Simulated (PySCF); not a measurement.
# NMR shielding calculation, with input and output: C4H11Ge (charge −1)

- system: C4H11Ge, charge −1, SMILES C[C](C)(C)[GeH2-]
- method: GIAO PBE0/pcSseg-1 NMR shielding, non-relativistic, gas phase (PySCF 2.14.0)

The geometry comes from this level: GFN2-xTB. Figures and captions count atoms from 1; the log counts them from 0 in places.

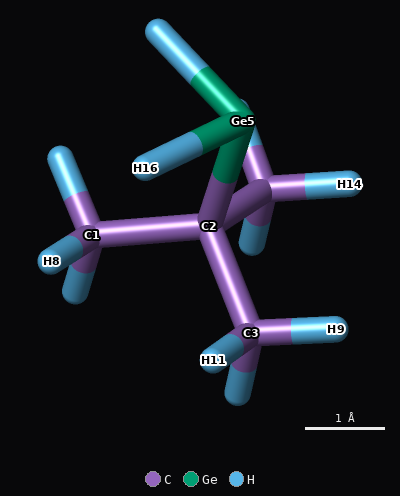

Fig. 1: The input geometry (stick view, seen at a tilt; atoms are numbered from 1 in the order of the input). Sticks mark near contacts.

The input
```
{"job": {"kind": "nmr", "xc": "PBE0", "basis": "pcSseg-1", "pop": false}, "charge": -1, "multiplicity": 1}
C      0.022749    -0.100767     1.375613
C      0.008164     0.007686    -0.136959
C     -1.001792    -0.984876    -0.693810
C     -0.420558     1.414475    -0.527277
Ge     1.857487    -0.379615    -1.007628
H      0.742409     0.603022     1.790910
H     -0.963069     0.107297     1.823916
H      0.328526    -1.102738     1.672678
H     -1.054322    -0.910012    -1.782125
H     -2.014845    -0.821404    -0.296461
H     -0.700669    -2.002123    -0.443986
H     -1.408946     1.680158    -0.123113
H      0.302647     2.140610    -0.156382
H     -0.466755     1.514525    -1.613824
H      2.653918     0.552517     0.130971
H      2.107455    -1.709811    -0.023932
```

The first line tells a small driver script what to run in PySCF; the rest is the geometry in Å.

Run on 1 CPU thread, shared host.

Launch command:
```bash
OMP_NUM_THREADS=1 python <driver script> task.json out
```

The program's output
```
coarse grid: 55328 points
cycle   1  E = -2235.2485027799  dE = -6.030e-01  |g| = 8.809e-01  |ddm| = 3.447e+00
cycle   2  E = -2235.2012194249  dE =  4.728e-02  |g| = 8.994e-01  |ddm| = 1.605e+00
cycle   3  E = -2235.3397683175  dE = -1.385e-01  |g| = 1.857e-01  |ddm| = 1.018e+00
cycle   4  E = -2235.3488458704  dE = -9.078e-03  |g| = 4.578e-02  |ddm| = 2.738e-01
cycle   5  E = -2235.3492610876  dE = -4.152e-04  |g| = 1.042e-02  |ddm| = 4.620e-02
cycle   6  E = -2235.3492882791  dE = -2.719e-05  |g| = 1.596e-03  |ddm| = 1.954e-02
cycle   7  E = -2235.3492889844  dE = -7.053e-07  |g| = 5.283e-04  |ddm| = 3.644e-03
final grid: 116968 points
cycle   8  E = -2235.3492826560  dE = -8.148e-08  |g| = 6.199e-04  |ddm| = 3.427e-03
cycle   9  E = -2235.3492826062  dE =  4.984e-08  |g| = 7.719e-04  |ddm| = 1.582e-03
cycle  10  E = -2235.3492827439  dE = -1.377e-07  |g| = 8.184e-05  |ddm| = 9.040e-04
cycle  11  E = -2235.3492827454  dE = -1.593e-09  |g| = 1.329e-05  |ddm| = 8.554e-05
cycle  12  E = -2235.3492827455  dE = -3.956e-11  |g| = 3.880e-06  |ddm| = 2.312e-05
```

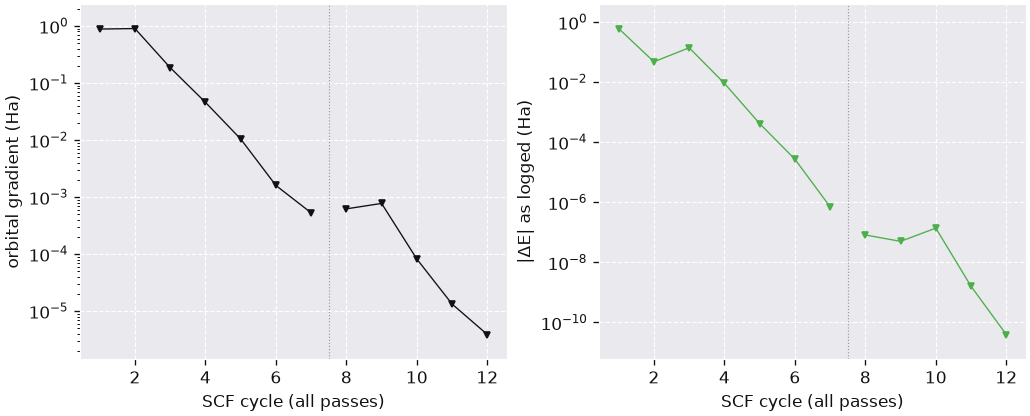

Fig. 2: Convergence of the self-consistent field: orbital gradient and size of the energy change against the SCF cycle. The dotted line marks the change from a coarse to the final integration grid. The first 7 cycles use a coarse grid, the final grid takes over at cycle 8, and the field converges after 12 cycles in all.

```
converged SCF energy = -2235.3492827455

GIAO shielding tensors (ppm)
atom      isotropic    diamagn.    paramagn.     s11        s22        s33       span
  0 C      143.376     246.038    -102.661    112.147    135.614    182.368     70.221
  1 C      162.675     241.537     -78.862    158.727    162.771    166.527      7.801
  2 C      150.806     246.771     -95.966    128.285    138.634    185.498     57.213
  3 C      150.809     246.771     -95.961    128.283    138.625    185.521     57.238
  4 Ge    1543.444    2754.218   -1210.773   1291.729   1476.149   1862.455    570.726
  5 H       29.790      31.579      -1.789     25.125     29.214     35.032      9.908
  6 H       30.905      31.358      -0.453     27.069     27.639     38.006     10.937
  7 H       29.792      31.580      -1.787     25.130     29.212     35.035      9.905
  8 H       30.369      31.045      -0.676     26.123     29.044     35.941      9.818
  9 H       31.535      31.227       0.308     28.301     28.687     37.616      9.315
 10 H       30.346      31.276      -0.931     25.802     29.297     35.939     10.137
 11 H       31.535      31.227       0.308     28.299     28.688     37.619      9.319
 12 H       30.345      31.278      -0.933     25.800     29.299     35.936     10.137
 13 H       30.369      31.047      -0.677     26.123     29.046     35.940      9.817
 14 H       27.787      29.618      -1.831     22.264     26.475     34.623     12.359
 15 H       27.786      29.617      -1.831     22.263     26.474     34.621     12.359
```

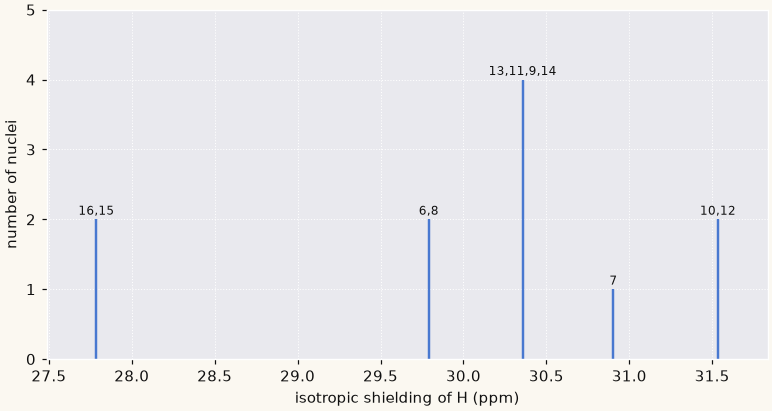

Fig. 3: Isotropic shieldings of the hydrogen nuclei in this fixed geometry, labelled by atom number; shielding grows to the right, so chemical shift grows to the left. The least shielded is H16 (27.8 ppm), the most shielded H12 (31.5 ppm).

Results in brief

```json
{"quantity": "outcome", "value": "converged"}
{"quantity": "total energy", "value": "−2235.349283 hartree"}
{"quantity": "HOMO", "value": "−0.22 eV"}
{"quantity": "LUMO", "value": "5.11 eV"}
{"quantity": "isotropic shielding, C", "value": "143.4 to 162.7 ppm"}
{"quantity": "isotropic shielding, Ge", "value": "1543.4 ppm"}
{"quantity": "isotropic shielding, H", "value": "27.8 to 31.5 ppm"}
{"quantity": "wall time", "value": "18 s"}
{"quantity": "peak memory", "value": "0.71 GiB"}
```

Notes

Spin–orbit coupling is left out, which matters for the heavy atoms.

Hardware used: one thread of Arm Neoverse V1. The machine was shared with other jobs.
